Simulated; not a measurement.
# RhS2: a trial structure relaxed

Where does RhS2 go from the start given, fluorite type (Fm-3m, No. 225)?

Computed with an electronic-structure code (DFT PBE, scalar-relativistic, plane waves, PAW, unless a step's input says otherwise).

## (1) Starting point

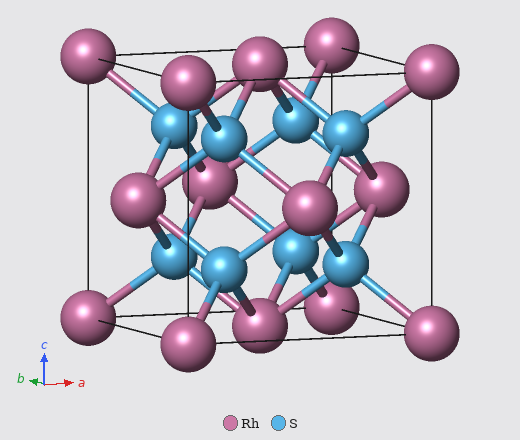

The starting structure, seen slightly off an axis (rhodium pink, sulfur blue). Atoms on the faces are drawn again on the opposite ones. The cell drawn here is the conventional one.

As a file:

```cif
data_structure
_symmetry_space_group_name_H-M 'P 1'
_symmetry_Int_Tables_number 1
_cell_length_a 3.9259
_cell_length_b 3.9259
_cell_length_c 3.9259
_cell_angle_alpha 60.000
_cell_angle_beta 60.000
_cell_angle_gamma 60.000
_cell_volume 42.79
loop_
_atom_site_label
_atom_site_type_symbol
_atom_site_fract_x
_atom_site_fract_y
_atom_site_fract_z
_atom_site_occupancy
Rh1 Rh 0.00000 0.00000 0.00000 1
S1 S 0.25000 0.25000 0.25000 1
S2 S 0.75000 0.75000 0.75000 1
```

## (2) Quick check of gap, pressure and forces

input.yaml

```yaml
crystal:
  lattice:
    - [0.0, 2.7760654315, 2.7760654315]
    - [2.7760654315, 0.0, 2.7760654315]
    - [2.7760654315, 2.7760654315, 0.0]
  atoms:
    - { symbol: Rh, position: [0.0, 0.0, 0.0], spin: 1.0 }
    - { symbol: S, position: [0.25, 0.25, 0.25] }
    - { symbol: S, position: [0.75, 0.75, 0.75] }
basis:
  ecutwfc: 420
kpoints:
  mp_grid: { grid: [6, 6, 6] }
hamiltonian:
  xc: pbe
scf:
  occupations: { method: gaussian, width: 0.1 }
  lower_state_search: "off"
output:
  forces: true
  stress: true
  eigenvalues: true
  populations: true
magnetization:
  spin_polarized: true
```

Run with:

```bash
> dft run input.yaml --threads 1 --pin off --max-ram 2560MiB --backend cpu --events-out ev --progress --plain --runs-dir out
```

Output, cut to the lines that bear on the results:

```text
Warning: RAYON_NUM_THREADS=1 ignored (pool sized by the plan → 1); use --threads N
[...]
Pseudopotentials: kind: paw
Pseudopotential: Rh, paw, valence charge 17, recommended cutoff 420 eV (normal), Rh.paw
Pseudopotential: S, paw, valence charge 6, recommended cutoff 420 eV (normal), S.paw
Functional definition: PBE
[...]
Crystal: 3 atoms, lattice volume = 42.788 Å³
Basis set: ecut = 420 eV, 869 PW (Γ), exchange–correlation on 54×54×54 points (8 copies of the dense FFT grid, shifted against one another)
Bands: 19, of which v1, the nominal top of the filled ones, is band 15 counted from 1 (14 counted from 0)
Symmetry: 48 space group operations
Space group: Fm-3m (ITA 225), of the structure as read, at distance tolerance 3.5e-5 Å
Magnetic group: BNS 225.116 (UNI 1618), of the structure as read, at distance tolerance 3.5e-5 Å
k-points: 16 of 216
[...]
Starting moments: Σ|m| = 1 μB on 1 of 3 sites
[...]
SCF iter   1: F=—  HF=-8207.297878 eV  |F-HF|=—  |Δ(HF+E_count)|=         —  Δρ=7.21e-2 (↑7.21e-2 ↓3.80e-2)  dr2=4.44e0  dr2_m=3.06e-1  M=0.341 μB ∫|m|=0.377 μB  β_m=0.30  ethr=3.10e-3  ⟨swp⟩=5.1  Hψ=2905  notcnv=0
[...]
spin=Collinear: Kerker preconditioning applied to the charge; magnetization (m = ρ↑ − ρ↓) channel mixes plain (no charge-response kernel on spin).
[...]
spin-set hold released at iteration 6 (site moments contracting): the magnetisation degrees of freedom join the quasi-Newton model from the next iteration; the mixer history was flushed
[...]
WARN: the starting moments were not kept: the SCF closed with an absolute magnetisation of 1.7e-6 μB, where they sum to 1 μB in size (1 site). That is at most 0.1 of that sum. Measured as dr2_m measures the in/out step, that magnetisation stands 4.7e-13 eV from none, at or under the [...]
SCF converged after 14 iterations
Magnetization: -0.0000 μB (14.5000 up, 14.5000 down)
Absolute magnetization: 0.0000 μB (∫|ρ↑−ρ↓|, with the PAW one-centre terms)
Spin contamination: 0.0000 ħ² per cell (⟨S²⟩ above its minimum at these occupations)
Per-site moments (μB) at R_I (Å): [(-4.876278242756503e-7, 0.9917090643268089), (3.415471089729722e-7, 0.9917090643268089), (3.4154710913538126e-7, 0.9917090643268089)]
Free energy (F): -8206.809646 eV
[...]
E sigma→0 (E₀):  -8206.808279 eV
Entropy (-TS):   -0.002735 eV (-0.912 meV/atom)
Fermi energy:    15.272855 eV
[...]
--- Forces (eV/Å), atoms counted from 1 ---
  atom   1  Rh    -0.00000000     0.00000000     0.00000000
  atom   2  S     -0.00000000    -0.00000000    -0.00000000
  atom   3  S     -0.00000000    -0.00000000    -0.00000000
[...]
--- Stress (GPa, compression-positive) ---
       27.878140       0.000000       0.000000
        0.000000      27.878140      -0.000000
        0.000000      -0.000000      27.878140
  P = ⅓ Tr σ = 27.8781 GPa (278.781 kbar)
--- Band table (eV; the first three rows and the last of 32) ---
  k-point 0 ↑: bands = ["-64.3705", "-32.3098", "-32.3098", "-32.3098", "-2.2052", "3.9876", "7.2204", "7.2204", "7.2204", "11.4290", "11.4290", "14.1133", "14.1133", "14.1133", "16.6862", "16.6862", "16.6862", "18.9273", "18.9273"]
[...]
--- Löwdin populations: 3 sites ---
  site symbol       q [e]    m [muB]
     0     Rh     16.6601    -0.0000
     1      S      6.0254     0.0000
     2      S      6.0254     0.0000
  spilling = 0.009969 (of n_electrons = 29.000000)
```

Run time: 3.1 s. Hardware: 1 thread of Arm Neoverse V1, shared host; peak memory 0.29 GiB.

Site by site:

```csv
atom,Löwdin electrons
Rh1,16.66
S2,6.03
S3,6.03
```

The Löwdin counts miss 0.29 of the 29 electrons, which the atomic orbitals do not span, so they are no charges.

The probe gives pressure 27.9 GPa, largest force 0.00 eV/Å, gap on this mesh none (metal). With stress or forces this large, a rough relaxation on a coarse mesh goes ahead of the careful one.

## (3) Rough relaxation on the coarse mesh

input.yaml: that of step 2 with these lines changed.

```diff
@@ -6,3 +6,3 @@
   atoms:
-    - { symbol: Rh, position: [0.0, 0.0, 0.0], spin: 1.0 }
+    - { symbol: Rh, position: [0.0, 0.0, 0.0] }
     - { symbol: S, position: [0.25, 0.25, 0.25] }
@@ -22,4 +22,6 @@
   eigenvalues: true
-  populations: true
-magnetization:
-  spin_polarized: true
+relax:
+  adjacent_minimum: "off"
+  f_tol: 0.04
+  max_steps: 70
+  cell: { stress_tol: 0.4 }
```

Run with:

```bash
> dft run input.yaml --threads 1 --pin off --max-ram 2560MiB --backend cpu --events-out ev --progress --plain --runs-dir out
```

Output:

```text
Warning: RAYON_NUM_THREADS=1 ignored (pool sized by the plan → 1); use --threads N
Engine: dft, aarch64-unknown-linux-gnu
[... 4 set-up lines as earlier in the session ...]
  parameter kappa = 0.804
  parameter beta = 0.06672455060314922
  exchange = pbe_x(kappa = kappa, mu = beta*pi^2/3)
  correlation = pbe_c(beta = beta)
Crystal: 3 atoms, lattice volume = 42.788 Å³
Basis set: ecut = 420 eV, 869 PW (Γ), exchange–correlation on 54×54×54 points (8 copies of the dense FFT grid, shifted against one another)
Bands: 19, of which v1, the nominal top of the filled ones, is band 15 counted from 1 (14 counted from 0)
[... 2 set-up lines as earlier in the session ...]
k-points: 16 of 216
Non-local potential: Rh, projectors of the file, l = 0: 3, l = 1: 2, l = 2: 2, l = 3: 1
Non-local potential: S, projectors of the file, l = 0: 2, l = 1: 2, l = 2: 2
PAW form: soft (Blöchl's): semilocal exchange-correlation on the pseudo side does not see the compensation charge
PAW one-centre angular grid: Rh, 590 points (default); XC on 64 Gauss nodes
PAW one-centre angular grid: S, 110 points (default); XC on 64 Gauss nodes
Initial density: superposition of atomic densities (neutral atoms: chi_scale 0, normalization atom), corrected by the library's trained network
Initial wavefunctions: pseudopotential atomic-orbital guess
Functional: x = pbe(κ = 0.804, μ = 0.2195149727645171), c = pbe(β = 0.06672455060314922)
SCF iter   1: F=—  HF=-8206.836358 eV  |F-HF|=—  |Δ(HF+E_count)|=         —  Δρ=1.70e-2  dr2=1.69e-1  ethr=1.77e-3  ⟨swp⟩=5.1  Hψ=1485  notcnv=0
preconditioner: auto → none  [insulator: Δε(μ)=0.237 eV  Ē_g=9.850 eV  σ=0.100 eV  W_gap=0.90  n_scr=14 (ndim 8)  ℏωp=26.0 eV  f_vac=0.012  D(μ)=0.45/eV (n_scr^D=0)  ε∞_Penn≈8.0]
SCF iter   2: F=—  HF=-8206.903478 eV  |F-HF|=—  |Δ(HF+E_count)|=   6.71e-2  Δρ=3.25e-2  dr2=6.19e-1  ethr=5.82e-4  ⟨swp⟩=2.5  Hψ=658  notcnv=0  defer=6  recentre
SCF iter   3: F=—  HF=-8206.810109 eV  |F-HF|=—  |Δ(HF+E_count)|=   9.34e-2  Δρ=6.03e-3  dr2=5.25e-3  ethr=5.82e-4  ⟨swp⟩=2.1  Hψ=485  notcnv=0  defer=6
SCF iter   4: F=—  HF=-8206.809621 eV  |F-HF|=—  |Δ(HF+E_count)|=   4.87e-4  Δρ=5.84e-4  dr2=5.30e-5  ethr=1.81e-5  ⟨swp⟩=2.0  Hψ=617  notcnv=0  defer=2
SCF iter   5: F=—  HF=-8206.809648 eV  |F-HF|=—  |Δ(HF+E_count)|=   2.69e-5  Δρ=1.43e-4  dr2=6.07e-6  ethr=1.83e-7  ⟨swp⟩=2.0  Hψ=530  notcnv=0  defer=2
SCF iter   6: F=—  HF=-8206.809646 eV  |F-HF|=—  |Δ(HF+E_count)|=   1.82e-6  Δρ=2.95e-5  dr2=2.86e-7  ethr=2.09e-8  ⟨swp⟩=3.0  Hψ=548  notcnv=0  defer=2
SCF iter   7: F=-8206.809646 eV  HF=-8206.809646 eV  |F-HF|=1.32e-9  |Δ(HF+E_count)|=   2.97e-8  Δρ=2.92e-6  dr2=2.66e-9  ethr=3.45e-10  ⟨swp⟩=5.8  Hψ=1202  notcnv=0
SCF 1 converged in 7 iterations: F = -8206.809646 eV  dr2 = 2.66e-9
relax step   1: F+E_penalty+E_count = -8206.80964632 eV  Δ(F+E_penalty+E_count) = +0.000e0 eV  max|allowed force component| = 4.934e-17 eV/Å  Δτ_max = 0.0000 Å  P = +27.878 GPa  Ω = 42.788 Å³  (7 SCF iters, dr2 threshold 1.00e-7 eV, accepted)
Crystal: 3 atoms, lattice volume = 48.571 Å³
Basis set: ecut = 420 eV, 941 PW (Γ), exchange–correlation on 54×54×54 points (8 copies of the dense FFT grid, shifted against one another)
Initial density: handed on by an earlier stage of this run
Initial wavefunctions: those handed on with the density
iter 1 solved again at ethr=3.67e-4 eV; its pass at ethr=3.10e-3 eV (dr2=1.06e-1 eV) is discarded
SCF iter   1: F=—  HF=-8207.318930 eV  |F-HF|=—  |Δ(HF+E_count)|=         —  Δρ=1.26e-2  dr2=1.08e-1  ethr=3.67e-4  ⟨swp⟩=1.0  Hψ=1731  notcnv=0
preconditioner: auto → LDOS  [insulator: Δε(μ)=0.101 eV  Ē_g=9.085 eV  σ=0.100 eV  W_gap=0.51  n_scr=14 (ndim 8)  ℏωp=24.4 eV  f_vac=0.032  D(μ)=1.35/eV (n_scr^D=14)  ε∞_Penn≈8.2  β→1.0]
SCF iter   2: F=—  HF=-8207.306195 eV  |F-HF|=—  |Δ(HF+E_count)|=   1.27e-2  Δρ=6.45e-3  dr2=2.60e-2  ethr=3.67e-4  ⟨swp⟩=2.2  Hψ=497  notcnv=0
SCF iter   3: F=—  HF=-8207.303382 eV  |F-HF|=—  |Δ(HF+E_count)|=   2.81e-3  Δρ=7.10e-4  dr2=2.77e-4  ethr=8.95e-5  ⟨swp⟩=1.6  Hψ=425  notcnv=0
SCF iter   4: F=—  HF=-8207.303539 eV  |F-HF|=—  |Δ(HF+E_count)|=   1.57e-4  Δρ=3.29e-4  dr2=5.38e-5  ethr=9.56e-7  ⟨swp⟩=2.4  Hψ=552  notcnv=0
SCF iter   5: F=—  HF=-8207.303549 eV  |F-HF|=—  |Δ(HF+E_count)|=   1.01e-5  Δρ=4.13e-5  dr2=6.18e-7  ethr=1.86e-7  ⟨swp⟩=2.0  Hψ=466  notcnv=0
SCF iter   6: F=-8207.303551 eV  HF=-8207.303551 eV  |F-HF|=4.95e-8  |Δ(HF+E_count)|=   1.73e-6  Δρ=6.07e-6  dr2=1.35e-8  ethr=1.03e-9  ⟨swp⟩=6.4  Hψ=1365  notcnv=0
SCF 2 converged in 6 iterations: F = -8207.303551 eV  dr2 = 1.35e-8
relax step   2: F+E_penalty+E_count = -8207.30355058 eV  Δ(F+E_penalty+E_count) = -4.939e-1 eV  max|allowed force component| = 1.850e-17 eV/Å  Δτ_max = 0.0000 Å  P = +2.417 GPa  Ω = 48.571 Å³  energy of the carried Pulay correction = -1.855e-3 eV  (6 SCF iters, dr2 threshold 3.00e-7 eV, accepted)
Crystal: 3 atoms, lattice volume = 49.202 Å³
iter 1 solved again at ethr=2.14e-6 eV; its pass at ethr=3.10e-3 eV (dr2=6.20e-4 eV) is discarded
SCF iter   1: F=—  HF=-8207.309210 eV  |F-HF|=—  |Δ(HF+E_count)|=         —  Δρ=1.12e-3  dr2=7.96e-4  ethr=2.14e-6  ⟨swp⟩=1.9  Hψ=1677  notcnv=0
preconditioner: auto → LDOS  [metal: Δε(μ)=0.074 eV  Ē_g=9.007 eV  σ=0.100 eV  W_gap=0.38  n_scr=14 (ndim 8)  ℏωp=24.3 eV  f_vac=0.025  D(μ)=1.54/eV (n_scr^D=14)  β→1.0]
SCF iter   2: F=—  HF=-8207.309115 eV  |F-HF|=—  |Δ(HF+E_count)|=   9.55e-5  Δρ=4.91e-4  dr2=1.39e-4  ethr=2.14e-6  ⟨swp⟩=2.2  Hψ=428  notcnv=0
SCF iter   3: F=—  HF=-8207.309120 eV  |F-HF|=—  |Δ(HF+E_count)|=   4.99e-6  Δρ=6.29e-5  dr2=2.13e-6  ethr=4.81e-7  ⟨swp⟩=2.4  Hψ=397  notcnv=0
SCF iter   4: F=—  HF=-8207.309121 eV  |F-HF|=—  |Δ(HF+E_count)|=   1.06e-6  Δρ=2.85e-5  dr2=4.02e-7  ethr=1.03e-9  ⟨swp⟩=5.7  Hψ=1431  notcnv=0
SCF iter   5: F=-8207.309121 eV  HF=-8207.309121 eV  |F-HF|=1.05e-8  |Δ(HF+E_count)|=   7.21e-8  Δρ=3.04e-6  dr2=4.48e-9  ethr=1.03e-9  ⟨swp⟩=4.9  Hψ=1205  notcnv=0
SCF 3 converged in 5 iterations: F = -8207.309121 eV  dr2 = 4.48e-9
relax step   3: F+E_penalty+E_count = -8207.30912084 eV  Δ(F+E_penalty+E_count) = -5.570e-3 eV  max|allowed force component| = 1.326e-16 eV/Å  Δτ_max = 0.0000 Å  P = +0.531 GPa  Ω = 49.202 Å³  energy of the carried Pulay correction = -2.043e-3 eV  (5 SCF iters, dr2 threshold 3.00e-7 eV, accepted)
Crystal: 3 atoms, lattice volume = 49.382 Å³
iter 1 solved again at ethr=1.80e-7 eV; its pass at ethr=3.10e-3 eV (dr2=5.22e-5 eV) is discarded
SCF iter   1: F=—  HF=-8207.309372 eV  |F-HF|=—  |Δ(HF+E_count)|=         —  Δρ=3.13e-4  dr2=6.19e-5  ethr=1.80e-7  ⟨swp⟩=2.0  Hψ=1631  notcnv=0
preconditioner: auto → LDOS  [metal: Δε(μ)=0.070 eV  Ē_g=8.986 eV  σ=0.100 eV  W_gap=0.36  n_scr=14 (ndim 8)  ℏωp=24.2 eV  f_vac=0.025  D(μ)=1.56/eV (n_scr^D=14)  β→1.0]
SCF iter   2: F=—  HF=-8207.309375 eV  |F-HF|=—  |Δ(HF+E_count)|=   3.06e-6  Δρ=1.35e-4  dr2=1.05e-5  ethr=1.80e-7  ⟨swp⟩=2.5  Hψ=449  notcnv=0
SCF iter   3: F=-8207.309375 eV  HF=-8207.309375 eV  |F-HF|=5.80e-8  |Δ(HF+E_count)|=   8.92e-7  Δρ=1.82e-5  dr2=1.75e-7  ethr=1.03e-9  ⟨swp⟩=3.3  Hψ=1257  notcnv=0
SCF 4 converged in 3 iterations: F = -8207.309375 eV  dr2 = 1.75e-7
relax step   4: F+E_penalty+E_count = -8207.30937457 eV  Δ(F+E_penalty+E_count) = -2.537e-4 eV  max|allowed force component| = 1.203e-16 eV/Å  Δτ_max = 0.0000 Å  P = +0.015 GPa  Ω = 49.382 Å³  energy of the carried Pulay correction = -2.097e-3 eV  (3 SCF iters, dr2 threshold 3.00e-7 eV, accepted)
Basis set: ecut = 420 eV, 941 PW (Γ), exchange–correlation on 60×60×60 points (8 copies of the dense FFT grid, shifted against one another)
Initial wavefunctions: pseudopotential atomic-orbital guess (no wavefunctions were taken with the density)
iter 1 solved again at ethr=1.42e-7 eV; its pass at ethr=3.10e-3 eV (dr2=4.11e-5 eV) is discarded
SCF iter   1: F=—  HF=-8207.306803 eV  |F-HF|=—  |Δ(HF+E_count)|=         —  Δρ=1.05e-3  dr2=1.49e-5  ethr=1.42e-7  ⟨swp⟩=3.0  Hψ=2342  notcnv=0
preconditioner: auto → LDOS  [metal: Δε(μ)=0.070 eV  Ē_g=8.987 eV  σ=0.100 eV  W_gap=0.36  n_scr=14 (ndim 8)  ℏωp=24.2 eV  f_vac=0.024  D(μ)=1.56/eV (n_scr^D=14)  β→1.0]
SCF iter   2: F=—  HF=-8207.311952 eV  |F-HF|=—  |Δ(HF+E_count)|=   5.15e-3  Δρ=3.29e-5  dr2=9.31e-7  ethr=5.13e-8  ⟨swp⟩=2.2  Hψ=472  notcnv=0
SCF iter   3: F=—  HF=-8207.311950 eV  |F-HF|=—  |Δ(HF+E_count)|=   2.57e-6  Δρ=1.10e-5  dr2=9.65e-8  ethr=3.21e-9  ⟨swp⟩=2.0  Hψ=460  notcnv=0
SCF iter   4: F=—  HF=-8207.311950 eV  |F-HF|=—  |Δ(HF+E_count)|=   1.10e-7  Δρ=5.75e-6  dr2=1.67e-8  ethr=3.33e-10  ⟨swp⟩=2.1  Hψ=449  notcnv=0
SCF iter   5: F=-8207.311950 eV  HF=-8207.311950 eV  |F-HF|=1.29e-10  |Δ(HF+E_count)|=   3.52e-9  Δρ=1.30e-6  dr2=8.10e-10  ethr=6.62e-12  ⟨swp⟩=3.0  Hψ=1286  notcnv=0
SCF 5 converged in 5 iterations: F = -8207.311950 eV  dr2 = 8.10e-10
relax step   5: F+E_penalty+E_count = -8207.31195001 eV  Δ(F+E_penalty+E_count) = -2.575e-3 eV  max|allowed force component| = 1.172e-16 eV/Å  Δτ_max = 0.0000 Å  P = +0.072 GPa  Ω = 49.382 Å³  stress off target by 7.25e-2 GPa  SCF on the basis re-selected at this cell (its energy is not comparable with the rows above)  (5 SCF iters)
basis re-selected at this cell: Δ(F+E_penalty+E_count) = -2.575e-3 eV, ΔP = +0.057 GPa vs the last step (what re-selecting the basis moved, of the pressure what is left beyond the Pulay correction that the steps carried, after the strain that the cell walked since its last selection, with what the two solves' SCF thresholds leave and, on support functions, any second-order correction that the steps lacked; it is no measure of the basis error at this ecutwfc). The dense FFT grid was sized anew with the basis: this SCF ran on 30×30×30 points, the steps before it on 27×27×27, so part of this shift can come from that change (see relax.cell in the input reference). This SCF's stress stands 7.25e-2 GPa from its target on what of the cell is left free (relax.cell.stress_tol is 4.00e-1 GPa) and its largest allowed force component is 1.17e-16 eV/Å (relax.f_tol is 4.00e-2 eV/Å): within both
SCF converged after 5 iterations
Free energy (F): -8207.311950 eV
Harris-Foulkes:  -8207.311950 eV  (|F-HF|=1.29e-10)
Internal energy: -8207.304138 eV  (E = F + TS)
E sigma→0 (E₀):  -8207.308044 eV
Entropy (-TS):   -0.007812 eV (-2.604 meV/atom)
Fermi energy:    12.358678 eV
--- Per-component energies (eV) ---
  E_band       = -204.505844
  E_kinetic    = 784.085208
  E_local      = -2641.168568  (includes V_loc(G=0)·N_el)
  E_nonlocal   = 414.082299
  E_hartree    = 986.106331
  E_xc         = -414.958438
  E_vxc        = -452.021166  (∫ρ·V_xc dr)
  E_paw        = -4787.778624  (= ΣΔE_a)
  E_vpaw       = -281.695966  (= ΣTr[D̂ρ^β])
  E_aug_tail   = 0.000884  (compensation charges beyond the density's cutoff)
  E_ewald      = -2547.673231
  E_smearing   = -0.007812  (= −TS)
  E_closure    = -0.000000  (closes the sum)
  Σ components = -8207.311950   (vs F -8207.311950, Δ=0.00e0)
--- Forces (eV/Å), atoms counted from 1 ---
  atom   1  Rh    -0.00000000     0.00000000     0.00000000
  atom   2  S      0.00000000     0.00000000     0.00000000
  atom   3  S     -0.00000000    -0.00000000    -0.00000000
  max |Σ_I F_I| component: 3.70e-17 eV/Å
--- Stress (GPa, compression-positive) ---
        0.072459       0.000000       0.000000
        0.000000       0.072459       0.000000
        0.000000       0.000000       0.072459
  P = ⅓ Tr σ = 0.0725 GPa (0.725 kbar)
--- Band table (eV; the first three rows and the last of 16) ---
  k-point 0: bands = ["-66.8253", "-34.7248", "-34.7248", "-34.7248", "-3.7500", "1.0276", "5.5734", "5.5734", "5.5734", "9.3331", "9.3331", "11.2691", "11.2691", "11.2691", "13.4544", "13.4544", "13.4544", "16.5068", "16.5068"]
  k-point 1: bands = ["-66.8253", "-34.7266", "-34.7251", "-34.7251", "-3.4821", "0.4561", "5.7520", "5.7520", "6.4120", "9.0040", "9.0040", "10.1383", "11.1155", "11.1155", "12.6265", "13.2745", "13.2745", "17.3253", "17.3720"]
  k-point 2: bands = ["-66.8252", "-34.7300", "-34.7257", "-34.7257", "-2.7530", "-0.6020", "6.1597", "6.1597", "7.9481", "8.4278", "8.6390", "8.6390", "10.2545", "10.2545", "11.6316", "13.3661", "13.3661", "18.2444", "19.2894"]
  k-point 15: bands = ["-66.8251", "-34.7307", "-34.7285", "-34.7274", "-1.6835", "-1.1946", "4.6660", "5.7298", "7.1306", "8.0594", "8.3737", "9.8478", "10.2676", "11.3489", "12.6225", "12.6553", "14.4583", "16.7999", "19.4419"]
--- Relaxed structure (4 steps of the walk, 4 accepted, 1 SCFs on fresh bases) ---
  F+E_penalty+E_count = -8207.31195001 eV   max|allowed force component| = 1.172e-16 eV/Å   (the final SCF, on the basis selected at the relaxed cell)
  cell:  # Å, volume = 49.3825 Å³
    - [-2.7260240375991407e-33, 2.9119301206183676, 2.9119301206183676]
    - [2.9119301206183676, -9.299053960034451e-34, 2.9119301206183676]
    - [2.9119301206183676, 2.9119301206183676, -5.350140634540369e-34]
  atoms:
    - { symbol: Rh, position: [-7.890795044349448e-34, 9.023277926255852e-34, 6.66466627670178e-34] }
    - { symbol: S, position: [0.25, 0.25, 0.25] }
    - { symbol: S, position: [0.7499999999999999, 0.7499999999999999, 0.7499999999999999] }
```

Wall time 5.6 s (1 thread of Arm Neoverse V1, shared host); peak memory 0.31 GiB.

Step by step:

```
step  energy from step 1 (eV/cell)  largest force component (eV/Å)  pressure (GPa)  volume (Å³)
   1                        0.0000                          0.0000           27.88        42.79
   2                       -0.4939                          0.0000            2.42        48.57
   3                       -0.4995                          0.0000            0.53        49.20
   4                       -0.4997                          0.0000            0.02        49.38
   5                       -0.5023                          0.0000            0.07        49.38
```

Step 1 is the start. Step 5 repeats the geometry before it on a plane-wave basis chosen anew for that cell, so its energy need not be comparable with the rows above.

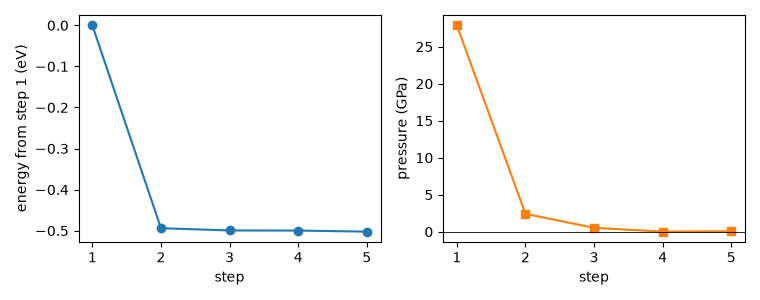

Energy and pressure along the relaxation.

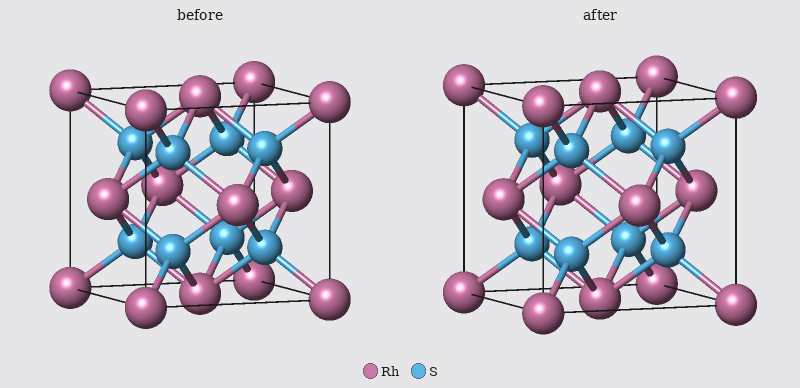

Before and after, at one scale.

Lengths and angles in the start's conventional setting:

|  | before | after | change |
| --- | --- | --- | --- |
| a (Å) | 5.552 | 5.824 | +4.9 % |
| b (Å) | 5.552 | 5.824 | +4.9 % |
| c (Å) | 5.552 | 5.824 | +4.9 % |
| volume (Å³/atom) | 14.26 | 16.46 | +15.4 % |
| shortest distance (Å) | 2.404 | 2.522 | +4.9 % |
| space group (0.01 Å) | Fm-3m | Fm-3m | same |

Forces and stress were held to the start's 48 operations: a distortion of lower symmetry was not tested.

(Part 1 of 2 ends here.)
